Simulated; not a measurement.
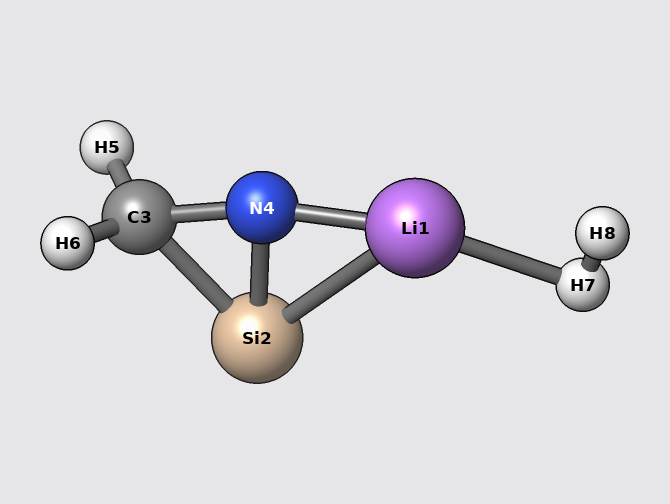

Numbered structure. The geometry was computed by an optimisation with PBE-D4/def2-SVP. No frequency run is at hand to confirm it as a minimum.

What are the angles Li1–Si2–C3, Li1–Si2–N4, Li1–N4–Si2, Li1–N4–C3, Li1–H7–H8, Si2–Li1–H7, Si2–C3–H6, Si2–N4–C3, N4–Li1–H7, N4–C3–H5, N4–C3–H6, H5–C3–H6?

```json
{"angle": "Li1–Si2–C3", "degrees": "88.2"}
{"angle": "Li1–Si2–N4", "degrees": "43.1"}
{"angle": "Li1–N4–Si2", "degrees": "92.2"}
{"angle": "Li1–N4–C3", "degrees": "165.7"}
{"angle": "Li1–H7–H8", "degrees": "84.1"}
{"angle": "Si2–Li1–H7", "degrees": "111.6"}
{"angle": "Si2–C3–H6", "degrees": "119.5"}
{"angle": "Si2–N4–C3", "degrees": "73.5"}
{"angle": "N4–Li1–H7", "degrees": "154.1"}
{"angle": "N4–C3–H5", "degrees": "118.0"}
{"angle": "N4–C3–H6", "degrees": "118.0"}
{"angle": "H5–C3–H6", "degrees": "112.0"}
```

Timing: the calculation behind this (8 atoms in its input) took 33 s of wall time on 2 threads of Intel Xeon Platinum 8488C. The host was shared, and the program was a development build.
